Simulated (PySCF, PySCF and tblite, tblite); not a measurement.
# C₇H₃N₃: telling isomers apart by computed NMR

Can the signals of one isomer of C₇H₃N₃ be assigned among several candidates?

Computed with tblite 0.8.0 (tight binding) and PySCF 2.14.0 (DFT, with response routines of our own); each step states its level. Atoms count from 0 throughout.

## (1) The molecule as given

13 atoms, charge 0, multiplicity 1; geometry from: MMFF94s geometry. This is the first candidate.

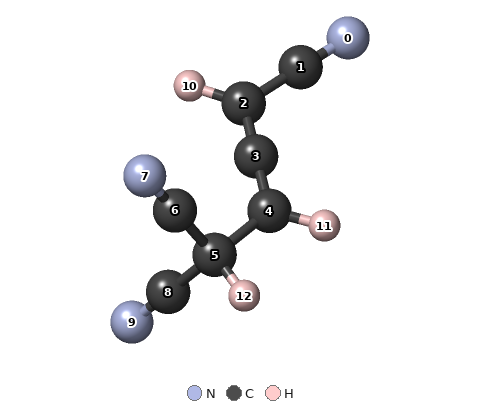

The starting geometry (nitrogen light blue, carbon dark grey, hydrogen pink), atoms numbered.

## (2) GFN2-xTB relaxation, isomer A, conformer 1

The job: settings as JSON, then the geometry in Å.

```
{"job": {"xc": "GFN2-xTB", "basis": "xTB", "kind": "relax"}, "charge": 0, "multiplicity": 1}
N      4.154200     0.993600    -0.538900
C      3.074400     0.594100    -0.754600
C      1.787000     0.087400    -0.998300
C      0.857500     0.218800    -0.099300
C     -0.064100     0.331900     0.833400
C     -1.503300    -0.137100     0.724300
C     -2.199000     0.570200    -0.363200
N     -2.747600     1.142700    -1.201400
C     -1.549600    -1.603100     0.579000
N     -1.598700    -2.757700     0.483200
H      1.571400    -0.383300    -1.955900
H      0.211900     0.816800     1.760400
H     -1.998400     0.126100     1.681500
```

The run is started by

```bash
OMP_NUM_THREADS=1 python ens_run.py task.json out
```

One launch serves the whole session.

Log:

```text
step      E/eV     max force
  0    -680.29437    2.612
  1    -680.06560    7.045
  2    -680.38542    1.165
  3    -680.40829    1.748
  4    -680.47714    1.493
  5    -680.57308    3.872
  6    -680.76038    3.169
  7    -680.81521    2.447
  8    -680.98199    4.030
  9    -681.11847    4.648
 10    -681.25355    1.448
 11    -681.38936    1.187
 12    -681.47370    1.164
 13    -681.53005    0.783
 14    -681.64495    0.826
 15    -681.72381    1.078
 16    -681.81701    0.870
 17    -681.88099    0.645
 18    -681.94263    0.723
 19    -681.98731    0.556
 20    -682.00893    1.175
 21    -682.03184    1.048
 22    -682.04903    0.467
 23    -682.07167    0.423
 24    -682.09750    0.798
 25    -682.11569    0.711
 26    -682.13914    0.654
 27    -682.16263    0.513
 28    -682.18947    0.661
 29    -682.21686    0.693
 30    -682.23820    1.262
 31    -682.26199    0.617
 32    -682.27967    0.274
 33    -682.29030    0.307
 34    -682.30682    0.289
 35    -682.31654    0.251
 36    -682.32501    0.293
 37    -682.33451    0.296
 38    -682.34784    0.603
 39    -682.36830    0.615
 40    -682.39297    0.605
 41    -682.40852    0.325
 42    -682.41727    0.597
 43    -682.42597    0.478
 44    -682.43426    0.287
 45    -682.44097    0.192
 46    -682.44555    0.200
 47    -682.44763    0.209
 48    -682.45008    0.176
 49    -682.45374    0.285
 50    -682.45684    0.252
 51    -682.45960    0.251
 52    -682.46202    0.135
 53    -682.46422    0.128
 54    -682.46620    0.130
 55    -682.46754    0.350
 56    -682.46870    0.118
 57    -682.47011    0.104
 58    -682.47307    0.129
 59    -682.47485    0.157
 60    -682.47858    0.189
 61    -682.48141    0.175
 62    -682.48359    0.109
 63    -682.48481    0.093
 64    -682.48585    0.129
 65    -682.48717    0.106
 66    -682.48913    0.202
 67    -682.49126    0.133
 68    -682.49217    0.154
 69    -682.49254    0.128
 70    -682.49282    0.091
 71    -682.49316    0.036
 72    -682.49316    0.036
 73    -682.49320    0.065
 74    -682.49329    0.046
 75    -682.49338    0.035
 76    -682.49348    0.057
 77    -682.49354    0.074
 78    -682.49358    0.082
 79    -682.49367    0.032
 80    -682.49380    0.033
 81    -682.49386    0.055
 82    -682.49390    0.082
 83    -682.49400    0.028
 84    -682.49415    0.048
 85    -682.49430    0.072
 86    -682.49447    0.065
 87    -682.49461    0.038
 88    -682.49472    0.027
 89    -682.49478    0.026
 90    -682.49482    0.018
 91    -682.49485    0.016
 92    -682.49488    0.019
 93    -682.49493    0.029
 94    -682.49499    0.033
 95    -682.49508    0.027
 96    -682.49516    0.030
 97    -682.49524    0.024
 98    -682.49532    0.028
 99    -682.49540    0.027
100    -682.49547    0.018
101    -682.49551    0.016
102    -682.49554    0.017
103    -682.49558    0.023
104    -682.49564    0.027
105    -682.49573    0.023
106    -682.49581    0.023
107    -682.49588    0.023
108    -682.49595    0.024
109    -682.49603    0.024
110    -682.49615    0.023
111    -682.49626    0.032
112    -682.49637    0.035
113    -682.49650    0.033
114    -682.49671    0.040
115    -682.49698    0.041
116    -682.49725    0.037
117    -682.49747    0.048
118    -682.49767    0.046
119    -682.49791    0.054
120    -682.49819    0.066
121    -682.49849    0.091
122    -682.49887    0.073
123    -682.49939    0.070
124    -682.49976    0.053
125    -682.50039    0.064
126    -682.50068    0.056
127    -682.50075    0.129
128    -682.50095    0.049
129    -682.50104    0.032
130    -682.50120    0.038
131    -682.50141    0.054
132    -682.50150    0.044
133    -682.50169    0.034
134    -682.50184    0.031
135    -682.50195    0.032
136    -682.50200    0.039
137    -682.50205    0.022
138    -682.50209    0.023
139    -682.50217    0.029
140    -682.50224    0.034
141    -682.50232    0.076
142    -682.50242    0.038
143    -682.50251    0.032
144    -682.50258    0.022
145    -682.50262    0.028
146    -682.50265    0.026
147    -682.50266    0.009
148    -682.50267    0.007
149    -682.50268    0.011
150    -682.50269    0.018
151    -682.50272    0.015
152    -682.50275    0.015
153    -682.50279    0.021
154    -682.50283    0.017
155    -682.50287    0.017
156    -682.50289    0.018
157    -682.50291    0.014
158    -682.50292    0.013
159    -682.50294    0.015
160    -682.50296    0.014
161    -682.50297    0.011
162    -682.50298    0.008
163    -682.50299    0.006
164    -682.50299    0.005
165    -682.50300    0.005
166    -682.50300    0.005
167    -682.50300    0.005
168    -682.50301    0.006
169    -682.50301    0.006
170    -682.50302    0.005
171    -682.50302    0.005
172    -682.50303    0.005
173    -682.50303    0.004
174    -682.50303    0.004
```

Gain 2.209 eV; displacement 0.95 Å root mean square.

GFN2-xTB relaxation, isomer A, conformer 2:

The job: settings as JSON, then the geometry in Å.

```
{"job": {"xc": "GFN2-xTB", "basis": "xTB", "kind": "relax"}, "charge": 0, "multiplicity": 1}
N      3.276500     0.373600    -1.808700
C      2.708900     0.775300    -0.878400
C      2.031600     1.238000     0.278000
C      0.832900     0.789500     0.521200
C     -0.360500     0.319600     0.793800
C     -1.100400    -0.702900    -0.054700
C     -1.355800    -1.898500     0.756400
N     -1.539500    -2.841400     1.413300
C     -2.331500    -0.109100    -0.570700
N     -3.311000     0.379700    -0.980400
H      2.493500     1.973100     0.912700
H     -0.876100     0.694400     1.672600
H     -0.473000    -0.991000    -0.894700
```

Log:

```text
step      E/eV     max force
  0    -680.29966    3.318
  1    -679.88669   10.884
  2    -680.41055    1.188
  3    -680.41556    1.612
  4    -680.44370    0.926
  5    -680.51213    2.614
  6    -680.61230    4.282
  7    -680.80436    3.546
  8    -680.71448    6.005
  9    -681.09787    1.798
 10    -681.18674    1.565
 11    -681.34755    1.467
 12    -681.48956    1.299
 13    -681.57111    0.928
 14    -681.67765    0.897
 15    -681.77888    1.362
 16    -681.87736    1.351
 17    -681.96193    0.858
 18    -682.02557    1.342
 19    -682.06812    1.294
 20    -682.10492    1.269
 21    -682.14009    1.196
 22    -682.17234    0.723
 23    -682.19264    0.576
 24    -682.21414    0.397
 25    -682.22991    0.457
 26    -682.25348    0.766
 27    -682.26325    2.018
 28    -682.30008    0.647
 29    -682.31983    0.409
 30    -682.34422    0.427
 31    -682.36141    0.464
 32    -682.38497    0.531
 33    -682.40153    0.332
 34    -682.41332    0.570
 35    -682.42151    0.486
 36    -682.43025    0.306
 37    -682.43875    0.173
 38    -682.44204    0.183
 39    -682.44460    0.158
 40    -682.44770    0.141
 41    -682.45157    0.161
 42    -682.45576    0.155
 43    -682.45968    0.193
 44    -682.46295    0.178
 45    -682.46582    0.167
 46    -682.46876    0.151
 47    -682.47142    0.156
 48    -682.47338    0.120
 49    -682.47488    0.152
 50    -682.47634    0.157
 51    -682.47794    0.192
 52    -682.47963    0.146
 53    -682.48090    0.116
 54    -682.48212    0.103
 55    -682.48370    0.158
 56    -682.48607    0.226
 57    -682.48873    0.188
 58    -682.49059    0.167
 59    -682.49143    0.201
 60    -682.49214    0.236
 61    -682.49285    0.184
 62    -682.49442    0.066
 63    -682.49481    0.060
 64    -682.49514    0.095
 65    -682.49531    0.080
 66    -682.49556    0.102
 67    -682.49584    0.080
 68    -682.49615    0.054
 69    -682.49637    0.045
 70    -682.49669    0.049
 71    -682.49709    0.057
 72    -682.49745    0.048
 73    -682.49765    0.039
 74    -682.49765    0.039
 75    -682.49768    0.066
 76    -682.49780    0.053
 77    -682.49788    0.091
 78    -682.49795    0.037
 79    -682.49798    0.051
 80    -682.49805    0.039
 81    -682.49814    0.040
 82    -682.49825    0.037
 83    -682.49823    0.097
 84    -682.49832    0.017
 85    -682.49834    0.017
 86    -682.49840    0.029
 87    -682.49845    0.027
 88    -682.49850    0.023
 89    -682.49856    0.024
 90    -682.49864    0.037
 91    -682.49870    0.033
 92    -682.49875    0.018
 93    -682.49878    0.015
 94    -682.49881    0.021
 95    -682.49884    0.021
 96    -682.49887    0.014
 97    -682.49890    0.017
 98    -682.49893    0.022
 99    -682.49898    0.028
100    -682.49904    0.024
101    -682.49908    0.020
102    -682.49912    0.014
103    -682.49915    0.016
104    -682.49918    0.017
105    -682.49922    0.021
106    -682.49926    0.017
107    -682.49929    0.016
108    -682.49932    0.018
109    -682.49937    0.020
110    -682.49942    0.022
111    -682.49946    0.020
112    -682.49949    0.016
113    -682.49953    0.016
114    -682.49958    0.021
115    -682.49966    0.026
116    -682.49975    0.033
117    -682.49986    0.031
118    -682.49999    0.034
119    -682.50017    0.043
120    -682.50040    0.050
121    -682.50061    0.043
122    -682.50076    0.026
123    -682.50086    0.027
124    -682.50094    0.030
125    -682.50103    0.029
126    -682.50108    0.048
127    -682.50114    0.024
128    -682.50118    0.025
129    -682.50130    0.036
130    -682.50141    0.042
131    -682.50156    0.041
132    -682.50168    0.032
133    -682.50181    0.049
134    -682.50197    0.045
135    -682.50215    0.044
136    -682.50228    0.030
137    -682.50233    0.086
138    -682.50240    0.034
139    -682.50245    0.029
140    -682.50247    0.027
141    -682.50249    0.021
142    -682.50250    0.020
143    -682.50250    0.012
144    -682.50251    0.018
145    -682.50253    0.013
146    -682.50254    0.012
147    -682.50255    0.008
148    -682.50257    0.009
149    -682.50258    0.010
150    -682.50259    0.015
151    -682.50260    0.010
152    -682.50262    0.009
153    -682.50264    0.010
154    -682.50265    0.009
155    -682.50266    0.008
156    -682.50267    0.006
157    -682.50267    0.006
158    -682.50267    0.005
159    -682.50268    0.005
160    -682.50268    0.006
161    -682.50269    0.007
162    -682.50269    0.005
163    -682.50270    0.006
164    -682.50270    0.006
165    -682.50271    0.009
166    -682.50272    0.009
167    -682.50273    0.005
168    -682.50273    0.002
```

Gain 2.203 eV; displacement 0.81 Å root mean square.

## (3) Shieldings, isomer A, conformer 1: PBE0/pcSseg-1

The job: settings as JSON, then the geometry in Å.

```
{"job": {"xc": "PBE0", "basis": "pcSseg-1", "kind": "nmr", "pop": true}, "charge": 0, "multiplicity": 1}
N      3.173865     2.249478    -0.988229
C      2.611330     1.254404    -0.921881
C      1.931319     0.019345    -0.839920
C      1.007110    -0.192087     0.055837
C      0.082330    -0.348408     0.947215
C     -1.386437    -0.048779     0.687383
C     -1.592110     0.496860    -0.641689
N     -1.738169     0.915010    -1.692764
C     -2.150210    -1.278217     0.813444
N     -2.721273    -2.260271     0.918552
H      2.230379    -0.740591    -1.550298
H      0.304731    -0.738029     1.931551
H     -1.757254     0.671772     1.431064
```

Log:

```text
coarse grid: 12648 points
cycle   1  E = -431.9068614250  dE =  1.823e+00  |g| = 7.396e-01  |ddm| = 3.890e+00
cycle   2  E = -431.2465226767  dE =  6.603e-01  |g| = 1.875e+00  |ddm| = 2.162e+00
cycle   3  E = -432.0441118844  dE = -7.976e-01  |g| = 8.819e-02  |ddm| = 1.505e+00
cycle   4  E = -432.0445183493  dE = -4.065e-04  |g| = 8.337e-02  |ddm| = 1.454e-01
cycle   5  E = -432.0457619349  dE = -1.244e-03  |g| = 3.506e-02  |ddm| = 7.117e-02
cycle   6  E = -432.0460304906  dE = -2.686e-04  |g| = 6.153e-03  |ddm| = 2.685e-02
cycle   7  E = -432.0460382174  dE = -7.727e-06  |g| = 2.671e-03  |ddm| = 6.885e-03
final grid: 127552 points
cycle   8  E = -432.1040910414  dE = -2.352e-05  |g| = 6.645e-03  |ddm| = 4.195e-02
cycle   9  E = -432.1040768146  dE =  1.423e-05  |g| = 1.002e-02  |ddm| = 1.501e-02
cycle  10  E = -432.1041018760  dE = -2.506e-05  |g| = 2.129e-03  |ddm| = 9.424e-03
cycle  11  E = -432.1041027951  dE = -9.191e-07  |g| = 6.592e-04  |ddm| = 1.743e-03
cycle  12  E = -432.1041028871  dE = -9.205e-08  |g| = 1.237e-04  |ddm| = 4.843e-04
cycle  13  E = -432.1041028900  dE = -2.836e-09  |g| = 5.616e-05  |ddm| = 1.119e-04
cycle  14  E = -432.1041028905  dE = -5.172e-10  |g| = 2.942e-05  |ddm| = 5.507e-05
converged SCF energy = -432.1041028905

GIAO shielding tensors (ppm)
atom      isotropic    diamagn.    paramagn.     s11        s22        s33       span
  0 N      -66.019     339.366    -405.385   -217.809   -212.055    231.808    449.617
  1 C       72.328     261.000    -188.672    -39.955    -37.587    294.527    334.482
  2 C      105.271     257.692    -152.421     22.396    127.210    166.207    143.810
  3 C      -44.493     261.572    -306.064    -68.833    -39.232    -25.413     43.419
  4 C       91.686     257.991    -166.305     11.999    113.108    149.951    137.952
  5 C      164.830     246.802     -81.972    154.984    168.758    170.748     15.764
  6 C       72.211     261.514    -189.303    -40.982    -35.627    293.242    334.224
  7 N      -49.405     339.377    -388.782   -222.504   -214.121    288.410    510.914
  8 C       71.089     260.694    -189.604    -42.638    -38.595    294.501    337.138
  9 N      -44.437     337.406    -381.842   -215.867   -205.867    288.424    504.291
 10 H       25.858      27.987      -2.129     22.599     26.821     28.154      5.555
 11 H       25.845      29.716      -3.871     22.891     26.733     27.910      5.018
 12 H       27.611      26.408       1.203     24.495     25.156     33.182      8.687
```

Run time: 34 s. Hardware: 1 thread of Arm Neoverse V1, shared host.

This run: HOMO -8.96 eV, LUMO -2.29 eV; dipole 3.40 D.

## (4) Shieldings, isomer A, conformer 2: PBE0/pcSseg-1

The job: settings as JSON, then the geometry in Å.

```
{"job": {"xc": "PBE0", "basis": "pcSseg-1", "kind": "nmr", "pop": false}, "charge": 0, "multiplicity": 1}
N      3.073771     2.004613    -1.826785
C      2.665875     1.441933    -0.916799
C      2.181114     0.734556     0.205374
C      0.904364     0.562674     0.413525
C     -0.364464     0.385396     0.590520
C     -1.109288    -0.822761     0.044148
C     -1.543954    -1.650494     1.155854
N     -1.869295    -2.277860     2.051479
C     -2.271231    -0.384343    -0.707801
N     -3.182796    -0.015734    -1.285991
H      2.930847     0.353897     0.887959
H     -0.959142     1.086565     1.160467
H     -0.460189    -1.417955    -0.611548
```

Log:

```text
coarse grid: 12648 points
cycle   1  E = -431.9076242364  dE =  1.818e+00  |g| = 7.399e-01  |ddm| = 3.837e+00
cycle   2  E = -431.2484591157  dE =  6.592e-01  |g| = 1.874e+00  |ddm| = 2.148e+00
cycle   3  E = -432.0449036531  dE = -7.964e-01  |g| = 7.941e-02  |ddm| = 1.501e+00
cycle   4  E = -432.0451580082  dE = -2.544e-04  |g| = 7.705e-02  |ddm| = 1.261e-01
cycle   5  E = -432.0462036381  dE = -1.046e-03  |g| = 3.381e-02  |ddm| = 6.654e-02
cycle   6  E = -432.0464563029  dE = -2.527e-04  |g| = 4.448e-03  |ddm| = 2.399e-02
cycle   7  E = -432.0464602275  dE = -3.925e-06  |g| = 1.991e-03  |ddm| = 5.184e-03
final grid: 127552 points
cycle   8  E = -432.1047343778  dE = -2.584e-05  |g| = 5.567e-03  |ddm| = 3.586e-02
cycle   9  E = -432.1047292636  dE =  5.114e-06  |g| = 7.019e-03  |ddm| = 1.173e-02
cycle  10  E = -432.1047422218  dE = -1.296e-05  |g| = 1.628e-03  |ddm| = 7.368e-03
cycle  11  E = -432.1047428583  dE = -6.365e-07  |g| = 3.428e-04  |ddm| = 1.431e-03
cycle  12  E = -432.1047428772  dE = -1.881e-08  |g| = 1.657e-04  |ddm| = 2.984e-04
cycle  13  E = -432.1047428828  dE = -5.606e-09  |g| = 4.851e-05  |ddm| = 1.296e-04
cycle  14  E = -432.1047428832  dE = -4.505e-10  |g| = 1.872e-05  |ddm| = 4.745e-05
converged SCF energy = -432.1047428832

GIAO shielding tensors (ppm)
atom      isotropic    diamagn.    paramagn.     s11        s22        s33       span
  0 N      -65.912     339.054    -404.967   -217.835   -213.495    233.593    451.429
  1 C       72.525     260.627    -188.102    -39.532    -37.201    294.308    333.840
  2 C      109.074     257.565    -148.490     31.379    129.706    166.138    134.759
  3 C      -45.364     260.147    -305.511    -74.545    -38.055    -23.491     51.054
  4 C       91.495     259.776    -168.280      6.137    116.945    151.403    145.266
  5 C      164.548     241.332     -76.784    156.676    166.329    170.639     13.963
  6 C       71.007     259.857    -188.850    -43.188    -38.386    294.596    337.784
  7 N      -45.433     337.138    -382.570   -218.075   -203.559    285.336    503.410
  8 C       71.185     260.089    -188.903    -42.448    -38.137    294.141    336.589
  9 N      -45.968     337.792    -383.761   -218.235   -209.093    289.423    507.658
 10 H       26.070      26.973      -0.903     22.550     27.173     28.487      5.937
 11 H       25.705      29.988      -4.283     23.392     25.952     27.771      4.379
 12 H       27.823      27.661       0.162     25.494     25.639     32.336      6.841
```

Wall time 33 s (1 thread of Arm Neoverse V1, shared host).

In short: HOMO -9.08 eV, LUMO -2.43 eV; dipole 3.06 D.

(Continued in part 2 of 4.)
